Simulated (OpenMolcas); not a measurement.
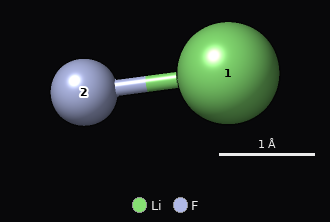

*The input geometry (ball-and-stick view, seen at a tilt; atoms are numbered from 1 in the order of the input). Sticks mark near contacts.*

Bond lengths as drawn: F–Li 1.56 Å.

Single-point calculation of LiF (charge +1)

- system: LiF, charge +1, multiplicity 2
- method: HF/STO-3G, ROHF (OpenMolcas 26.06)

The geometry is that of the parent species in another charge or spin state. The geometry comes from this level: PBE0-D4/def2-TZVP.

### What the program printed
```
--- Start Module: gateway ---

                                              &GATEWAY

                       available to each process: 1.9 GB of memory, 1 thread

 Basis Set     1 Label: LI.STO-3G
 Basis set is read from library:.
 basistype.tbl is not found

 Basis Set     2 Label: F.STO-3G
 Basis set is read from library:.
 basistype.tbl is not found

++    Symmetry information:
      ---------------------

                    Character Table for C1

                             E
                    a        1  x, y, xy, Rz, z, xz, Ry, yz, Rx, I
--

++    Basis set information:
      ----------------------

      Basis set label: LI.STO-3G.........

      Electronic valence basis set:
      ------------------
      Associated Effective Charge   3.000000 au
      Associated Actual Charge      3.000000 au
      Nuclear Model: Point charge

      Shell  nPrim  nBasis  Cartesian Spherical Contaminant
         s       6       2        X
         p       3       1        X

      Basis set label: F.STO-3G.........

      Electronic valence basis set:
      ------------------
      Associated Effective Charge   9.000000 au
      Associated Actual Charge      9.000000 au
      Nuclear Model: Point charge

      Shell  nPrim  nBasis  Cartesian Spherical Contaminant
         s       6       2        X
         p       3       1        X
--

++    Molecular structure info:
      -------------------------

                    ************************************************
                    **** Cartesian Coordinates / bohr, angstrom ****
                    ************************************************

     Center  Label                x              y              z                     x              y              z
        1      LI1             -1.255591       0.412659      -0.651861             -0.664430       0.218370      -0.344950
        2      F2               1.255591      -0.412659       0.651861              0.664430      -0.218370       0.344950
--

            Nuclear Potential Energy              9.16077000 au

--- Stop Module: gateway /rc=_RC_ALL_IS_WELL_ ---

--- Start Module: seward ---

                                              &SEWARD

                       available to each process: 1.9 GB of memory, 1 thread

               SEWARD will generate:
                  Multipole Moment integrals up to order  2
                  Kinetic Energy integrals
                  Nuclear Attraction integrals (point charge)
                  One-Electron Hamiltonian integrals
                  Velocity integrals
                  Orbital angular momentum around (  0.5783  -0.1901   0.3003 )
                  Velocity quadrupole around (  0.5783  -0.1901   0.3003 )
                  Two-Electron Repulsion integrals

                   Integrals are discarded if absolute value <: 1.00E-14
                   Integral cutoff threshold is set to       <: 1.00E-16

            Nuclear Potential Energy              9.16077000 au

      Basis set specifications :
      Symmetry species         a
      Basis functions           10

--- Stop Module: seward /rc=_RC_ALL_IS_WELL_ ---

--- Start Module: scf ---

                                                &SCF

                       available to each process: 1.9 GB of memory, 1 thread

++    Input section:
      --------------

      Header of the integral files:

      Cartesian coordinates in angstrom:
      -----------------------------------------------------
      No.  Label        X            Y            Z
      -----------------------------------------------------
       1   LI1       -0.66443000   0.21837000  -0.34495000
       2   F2         0.66443000  -0.21837000   0.34495000
      -----------------------------------------------------
      Nuclear repulsion energy =    9.16077000
--

++    Orbital specifications:
      -----------------------

      Symmetry species               1
                                     a
      Frozen orbitals                0
      Start temperature = 0.500
      End temperature   = 0.010
      Temperature Factor= 0.460
      Deleted orbitals               0
      Total number of orbitals      10
      Number of basis functions     10
--

      Molecular charge                           1.000

++    Optimization specifications:
      ----------------------------

      SCF Algorithm: Conventional USCF
      D(i)-D(i-1) density differences are used
      Number of density matrices in core                 5
      Maximum number of NDDO SCF iterations            400
      Maximum number of HF SCF iterations              400
      Threshold for SCF energy change             1.00E-09
      Threshold for density matrix                1.00E-04
      Threshold for Fock matrix                   1.50E-04
      Threshold for linear dependence             1.00E-09
      Threshold at which DIIS is turned on        1.50E-01
      Maximum depth in the DIIS procedure                5
      Maximum depth in the BFGS Hessian update          30
      Threshold at which QNR/C2DIIS is turned on  7.50E-02
      Threshold for Norm(delta) (QNR/C2DIIS)      1.00E-03
      All orbitals punched on: UHFORB
--

      Input vectors read from INPORB
      Orbital file label: *Guess orbitals
      Start orbitals are scrambled in order to introduce symmetry breaking

++ Convergence information
                               UHF SCF        iterations: Energy and convergence statistics

Iter     Tot. SCF        One-elec.       Two-elec.     Energy      Max Dij or  Max Fij      DNorm      TNorm      AccCon     Time
         Energy          Energy          Energy        Change      Delta Norm                                                in Sec.
   1  -103.844376893  -156.964526072    43.959379182   0.00E+00    3.91E-01*   5.90E+00*    4.66E+00   2.31E+01   None         0.
   2  -104.229172678  -157.850180489    44.460237814  -3.85E-01*   3.60E-01*   3.27E-01*    2.10E+00   2.32E+01   EDIIS        0.
   3  -104.968465533  -162.227927445    48.098691916  -7.39E-01*   1.69E-01*   6.95E-02*    1.48E+00   2.42E+01   EDIIS        0.
   4  -105.147801491  -161.965861611    47.657290123  -1.79E-01*   2.20E-02*   5.37E-02*    6.21E-01   2.41E+01   EDIIS        0.
   5  -105.157349026  -161.944660255    47.626541233  -9.55E-03*   1.16E-02*   5.09E-03*    9.36E-02   2.41E+01   EDIIS        0.
   6  -105.157558172  -161.935744292    47.617416124  -2.09E-04*   1.06E-02*   4.08E-03*    3.78E-02   2.41E+01   EDIIS        0.

       Fermi aufbau procedure completed!
      nOcc(alpha)=    6
      nOcc(beta) =    5

   7  -105.157678425  -161.935111355    47.616662934  -1.20E-04*   1.04E-02*   1.89E-03*    2.40E-02   2.41E+01   c2DIIS       0.
   8  -105.157730080  -161.935366806    47.616866730  -5.17E-05*   1.62E-02*   3.92E-03*    2.25E-02   2.41E+01   QNRc2DIIS    0.
   9  -105.157835506  -161.935991338    47.617385835  -1.05E-04*   1.38E+00*   3.89E-03*    2.11E-02   2.41E+01   QNRc2DIIS    0.
  10  -105.160598169  -161.944302900    47.622934734  -2.76E-03*   4.28E-01*   1.48E-02*    1.76E+00   2.41E+01   QNRc2DIIS    0.
  11  -105.161748018  -161.961458613    47.638940599  -1.15E-03*   4.08E-02*   4.54E-03*    5.58E-01   2.41E+01   QNRc2DIIS    0.
  12  -105.161926693  -161.969590489    47.646893799  -1.79E-04*   3.83E-03*   1.62E-03*    7.05E-02   2.41E+01   QNRc2DIIS    0.
  13  -105.161920977  -161.969753178    47.647062205   5.72E-06*   1.94E-01*   1.64E-03*    5.20E-03   2.41E+01   QNRc2DIIS    0.
  14  -105.162078412  -161.970142932    47.647294523  -1.57E-04*   1.25E-02*   2.87E-04*    2.57E-01   2.41E+01   QNRc2DIIS    0.
  15  -105.162079075  -161.969151457    47.646302385  -6.63E-07*   2.84E-03*   5.43E-05     1.63E-02   2.41E+01   QNRc2DIIS    0.
  16  -105.162079118  -161.969192186    47.646343072  -4.30E-08*   9.68E-05    7.72E-06     3.73E-03   2.41E+01   QNRc2DIIS    0.
  17  -105.162079118  -161.969212971    47.646363856  -3.97E-10    1.20E-05    1.90E-06     1.34E-04   2.41E+01   QNRc2DIIS    0.

       Convergence after  17 Iterations
--

 *****************************************************************************************************************************
 *                                             SCF/KS-DFT Program, Final results                                             *
 *                                                       Final Results                                                       *
 *****************************************************************************************************************************

::    Total SCF energy                               -105.1620791180
      One-electron energy                            -161.9692129705
      Two-electron energy                              47.6463638558
      Nuclear repulsion energy                          9.1607699967
      Kinetic energy (interpolated)                   103.3651929193
      Virial theorem                                    1.0173838615
      Total spin, S(S+1)                                0.7509704107
      Total spin, S                                     0.5004850877
      Max non-diagonal density matrix element           0.0000058107
      Max non-diagonal Fock matrix element              0.0000010058

      All orbitals with orbital energies smaller than  E(LUMO)+0.5 are printed

++    Molecular orbitals:
      -------------------

      Title: UHF orbitals (alpha)

      Molecular orbitals for symmetry species 1: a

          Orbital            1         2         3         4         5         6         7         8         9        10
          Energy          -26.4750   -2.7147   -1.9267   -1.0349   -0.9460   -0.9285   -0.1525   -0.0714   -0.0638    0.0672
          Occ. No.          1.0000    1.0000    1.0000    1.0000    1.0000    1.0000    0.0000    0.0000    0.0000    0.0000

--

      All orbitals with orbital energies smaller than  E(LUMO)+0.5 are printed

++    Molecular orbitals:
      -------------------

      Title: UHF orbitals (beta)

      Molecular orbitals for symmetry species 1: a

          Orbital            1         2         3         4         5         6         7         8         9        10
          Energy          -26.4448   -2.7147   -1.7304   -0.8896   -0.8711   -0.1649   -0.1515   -0.0619    0.0491    0.0798
          Occ. No.          1.0000    1.0000    1.0000    1.0000    1.0000    0.0000    0.0000    0.0000    0.0000    0.0000

--

++    Molecular charges:
      ------------------

      Mulliken charges per centre and basis function type
      ---------------------------------------------------

                            LI1                     F2
                     alpha        beta       alpha        beta
      1s           1.0152      1.0219      1.9916      1.9793
      2px          0.0234      0.0318      0.9716      0.8994
      2pz          0.0268      0.0345      0.9718      0.9541
      2py          0.0198      0.0027      0.9797      0.0763
      Total        1.0852      1.0909      4.9148      3.9091
      Total              2.1761                  8.8239

      Charge            0.8239                  0.1761

      Total electronic charge=   11.000000

      Total            charge=    1.000000
--

++    Molecular orbitals:
      -------------------

      Title: Natural orbitals

      Molecular orbitals for symmetry species 1: a

          Orbital            1         2         3         4         5         6         7         8         9        10
          Energy          -26.4508   -2.7136   -1.1947   -0.8997   -1.5617   -0.5486    0.0541   -0.0629   -0.1328   -0.0624
          Occ. No.          2.0000    2.0000    2.0000    1.9998    1.9997    1.0000    0.0003    0.0002    0.0000    0.0000

--

++    Molecular properties:
      ---------------------

      Charge (e):
                      =    1.0000
      Dipole Moment (debye):
      Origin of the operator (angstrom)=    0.3060   -0.1006    0.1589
                   X= -4.0840E+00               Y=  1.3422E+00               Z= -2.1203E+00           Total=  4.7933E+00
      Center of Charge (angstrom)
                     X=   -0.54421781               Y=    0.17886110               Z=   -0.28253985
      Quadrupole Moment (debye*angstrom):
      Origin of the operator (angstrom)=    0.3060   -0.1006    0.1589
                  XX= -1.9610E-01              XY= -1.3287E+00              XZ=  2.4369E+00              YY= -3.6630E+00
                  YZ= -7.1270E-01              ZZ= -3.6392E+00
      In traceless form (debye*angstrom)
                  XX=  3.4550E+00              XY= -1.9931E+00              XZ=  3.6553E+00              YY= -1.7454E+00
                  YZ= -1.0690E+00              ZZ= -1.7097E+00
--

--- Stop Module: scf /rc=_RC_ALL_IS_WELL_ ---

--- Start Module: rasscf ---

                                              &RASSCF

                       available to each process: 1.9 GB of memory, 1 thread

      Header of the ONEINT file:
      --------------------------

      OrdInt status: non-squared

      Cartesian coordinates in angstrom:
      -----------------------------------------------------
      No.  Label        X            Y            Z
      -----------------------------------------------------
       1   LI1       -0.66443000   0.21837000  -0.34495000
       2   F2         0.66443000  -0.21837000   0.34495000
      -----------------------------------------------------
      Nuclear repulsion energy =    9.16077000

++    Wave function specifications:
      -----------------------------

      Number of closed shell electrons          10
      Number of electrons in active shells       1
      Max number of holes in RAS1 space          0
      Max nr of electrons in RAS3 space          0
      Number of inactive orbitals                5
      Number of active orbitals                  1
      Number of secondary orbitals               4
      Spin quantum number                      0.5
      State symmetry                             1
--

++    Orbital specifications:
      -----------------------

      Symmetry species                           1
                                                 a
      Frozen orbitals                            0
      Inactive orbitals                          5
      Active orbitals                            1
      RAS1 orbitals                              0
      RAS2 orbitals                              1
      RAS3 orbitals                              0
      Secondary orbitals                         4
      Deleted orbitals                           0
      Number of basis functions                 10
--

++    CI expansion specifications:
      ----------------------------

      Number of CSFs                             1
      Number of determinants                     1
      Number of root(s) required                 1
      Root chosen for geometry opt.              1
      CI root used                               1

      highest root included in the CI            1
      max. size of the explicit Hamiltonian      1
--

++    Optimization specifications:
      ----------------------------

      RASSCF algorithm: Conventional
      Maximum number of macro iterations       200
      Maximum number of SX iterations          100
      Threshold for RASSCF energy            1.000E-08
      Threshold for max MO rotation          1.000E-01
      Threshold for max BLB element          1.000E-04
      Level shift parameter                  5.000E-01
      Make Quasi-Newton update
--

      The MO-coefficients are taken from the file:
      step1.UnaOrb
      Title:UHF natural orbitals

      Total molecular charge    1.00

      ************************************************************************************************************************
      *                                            Wave function control section                                             *
      ************************************************************************************************************************

                                         RASSCF iterations: Energy and convergence statistics
                                         ----------------------------------------------------

          iter iter root      energy       change     param      element    value   shift minimum  type update hh:mm:ss
 Nr of preliminary CI iterations:   1
        1   1    7    1  -105.16165951    0.00E+00   7.33E-04    5   7 1 -1.56E-03*  0.15   0.00    SX    NO    0:00:00
        2   1    6    1  -105.16166094   -1.43E-06* -8.88E-05    5   7 1 -3.43E-04*  0.15   0.00    SX    NO    0:00:00
        3   1    5    1  -105.16166100   -6.19E-08* -2.26E-05    5   7 1 -5.96E-05   0.15   0.00    SX    NO    0:00:00
        4   1    5    1  -105.16166101   -3.32E-09   7.88E-06    4   8 1  1.55E-05   0.15   0.00    SX    NO    0:00:00
      Convergence after  4 iterations
        5   1    5    1  -105.16166101   -2.60E-10   7.88E-06    4   8 1  5.56E-06   0.15   0.00    SX    NO    0:00:00

      ************************************************************************************************************************
                                                      Wave function printout:
                       occupation of active orbitals, and spin coupling of open shells (u,d: Spin up or down)
      ************************************************************************************************************************

      Note: transformation to natural orbitals
      has been made, which may change the order of the CSFs.

      printout of CI-coefficients larger than  0.05 for root  1
      energy=    -105.161661
      conf/sym  1     Coeff  Weight
             1  u   1.00000 1.00000

      Natural orbitals and occupation numbers for root  1
      sym 1:   1.000000

      ************************************************************************************************************************
      *                                                    Final results                                                     *
      ************************************************************************************************************************

++    Final optimization conditions:
      ------------------------------

      Average CI energy                            -105.16166101
      RASSCF energy for state  1                   -105.16166101
      Super-CI energy                                -0.00000000
      RASSCF energy change                           -0.00000000
      Max change in MO coefficients              -7.078E-06
      Max non-diagonal density matrix element     7.884E-06
      Maximum BLB matrix element                  5.560E-06
      (orbital pair   4,   8 in symmetry   1)
      Norm of electronic gradient            7.099E-06
--

      Final state energy(ies):
      ------------------------

::    RASSCF root number  1 Total energy:   -105.16166101
      Von Neumann Entropy (Root   1) =  0.50000

      Mulliken population analysis for root number:  1
      -----------------------------------------------

++    Molecular charges:
      ------------------

      Mulliken charges per centre
      ---------------------------

                LI1     F2
      Total    2.1749  8.8251

      N-E      0.8251  0.1749

      Total electronic charge=   11.000000

      Total            charge=    1.000000
--

      Expectation values of various properties for root number:  1
      -----------------------------------------------------------

++    Molecular properties:
      ---------------------

      Charge (e):
                      =    1.0000
      Dipole Moment (debye):
      Origin of the operator (angstrom)=    0.3060   -0.1006    0.1589
                   X= -4.0863E+00               Y=  1.3430E+00               Z= -2.1214E+00           Total=  4.7960E+00
      Center of Charge (angstrom)
                     X=   -0.54469406               Y=    0.17901812               Z=   -0.28278719
      Quadrupole Moment (debye*angstrom):
      Origin of the operator (angstrom)=    0.3060   -0.1006    0.1589
                  XX= -1.9192E-01              XY= -1.3293E+00              XZ=  2.4363E+00              YY= -3.6607E+00
                  YZ= -7.1288E-01              ZZ= -3.6342E+00
      In traceless form (debye*angstrom)
                  XX=  3.4555E+00              XY= -1.9939E+00              XZ=  3.6544E+00              YY= -1.7477E+00
                  YZ= -1.0693E+00              ZZ= -1.7079E+00
--

      Mulliken spin population analysis for root number:  1
      ---------------------------------------------------

++    Molecular charges:
      ------------------

      Mulliken spin population per centre
      ---------------------------

                LI1     F2
      Total    0.0198  0.9802

      Total electronic spin=    1.000000
--

      Canonical orbitals are written to the RASORB file
      Natural orbitals for root   1 are written to the RASORB.1 file
      Spin density orbitals for root   1 are written to the SPDORB.1 file

--- Stop Module: rasscf /rc=_RC_ALL_IS_WELL_ ---

.##################.
.# Happy landing! #.
.##################.

    Timing: Wall=2.08 User=1.64 System=0.42
```

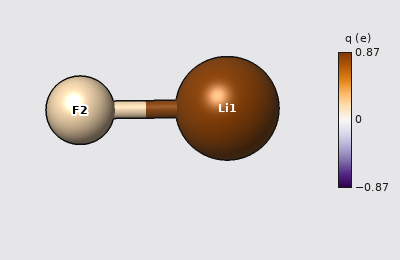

*Mulliken charges, as the colour of each atom (ball-and-stick view, seen at a tilt; atoms are numbered from 1 in the order of the input).*

By element: Li +0.83 and F +0.17 e.

This output came from the following input.

### Input file
```
* FLi Hartree-Fock
&GATEWAY
BasLib=$CurrDir
Coord
2
angstrom
Li      -0.664430       0.218370      -0.344950
F        0.664430      -0.218370       0.344950
Basis=STO-3G
Group=NoSym
&SEWARD
&SCF
UHF
Charge=1
Spin=2
Scramble=0.25
PrOrbitals=1 1
&RASSCF
FileOrb=$Project.UnaOrb
Spin=2
Nactel=1 0 0
Inactive=5
Ras2=1
OutOrbitals=Canonical
OrbListing=Nothing
```

Command:
```bash
export MOLCAS_MEM=1860
pymolcas step1.inp > step1.log
```

### Results in brief

| quantity | value |
| --- | --- |
| outcome | converged |
| total energy | −105.161661 hartree |
| basis functions | 10 |
| hardware | 1 thread of Arm Neoverse V1, 24 GiB of memory available, shared host |
| wall time | 2.3 s |
| peak memory | 0.37 GiB |
